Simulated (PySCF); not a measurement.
Excited-state calculation, with input and output: ZnF$_{2}$

ZnF$_{2}$, computed with CIS/ccECP-aug-cc-pVDZ, RHF, core potentials ccecp (PySCF 2.14.0).

The geometry comes from this level: PBE0-D4/def2-TZVP.

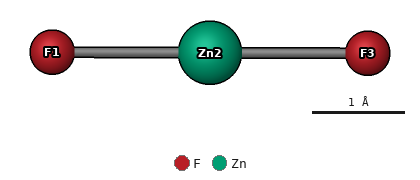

*The input geometry (ball-and-stick view, seen at a tilt; atoms are numbered from 1 in the order of the input). Sticks mark near contacts.*

Bond lengths as drawn: F–Zn 1.73 Å.

### Input (calc.py)
```python
from pyscf import gto, scf, tdscf

mol = gto.Mole()
mol.atom = [
    ('F', (-1.404900, 0.723100, -0.697400)),
    ('Zn', (-0.003700, -0.021800, -0.004500)),
    ('F', (1.397700, -0.766100, 0.688700)),
]
mol.ecp = 'ccecp'
mol.max_memory = 1860
mol.verbose = 3
mol.basis = 'ccecp-aug-cc-pvdz'
mol.build()

mf = scf.RHF(mol)
mf.conv_tol = 1e-10
mf.kernel()
if not mf.converged:
    mf = mf.newton().run(mf.mo_coeff, mf.mo_occ)

e_final = mf.e_tot
print('E = %.10f Eh' % e_final)

td = tdscf.TDA(mf)
td.nstates = 3
td.kernel()
td.analyze()
roots = td.e * 27.211386
osc = td.oscillator_strength()
print('state   eV      nm      f')
for i, (w, f) in enumerate(zip(roots, osc), 1):
    print('%3d %9.4f %8.1f %9.5f' % (i, w, 1239.842 / w, f))
```

Run as:
```bash
OMP_NUM_THREADS=1 python calc.py
```

### Log
```
converged SCF energy = -273.355495242016
E = -273.3554952420 Eh
Excitation energies (eV)
[9.04589942 9.04589947 9.84450562]

** Singlet excitation energies and oscillator strengths **
state   eV      nm      f
  1    9.0459    137.1   0.00000
  2    9.0459    137.1   0.00000
  3    9.8445    125.9   0.08746
```

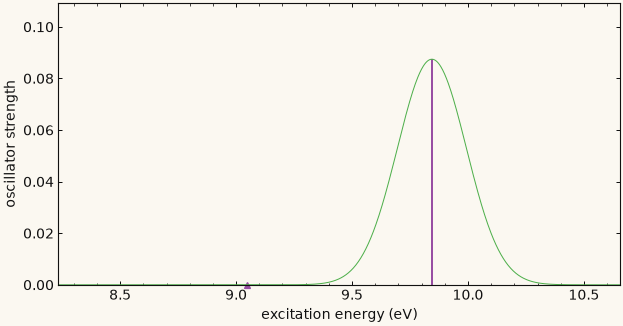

*Computed excitations as sticks (degenerate states added up, dark ones marked on the axis), with a Gaussian envelope of 0.35 eV full width at half maximum, scaled to the tallest.*

Of the 3 states the lowest lies at 9.05 eV (f = 0.000); the strongest line is at 9.84 eV, or 126 nm (f = 0.087).

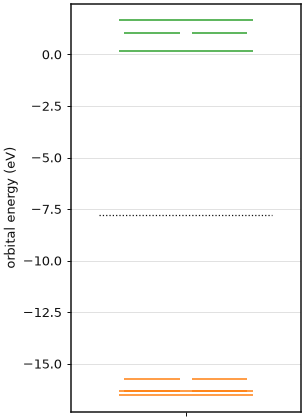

*Orbital energies near the frontier (SCF reference); the dotted line parts filled from empty levels, and levels within 0.02 eV of each other stand side by side.*

Highest filled −15.73 eV, lowest empty 0.19 eV, 15.92 eV apart.

### Key numbers

```csv
quantity,value
outcome,converged
total energy,−273.355495 hartree
basis functions,98
HOMO of the SCF reference,−15.73 eV
LUMO of the SCF reference,0.19 eV
lowest excitation,9.05 eV
hardware,"1 thread of Arm Neoverse V1, 24 GiB of memory available, shared host"
wall time,37 s
peak memory,0.24 GiB
```
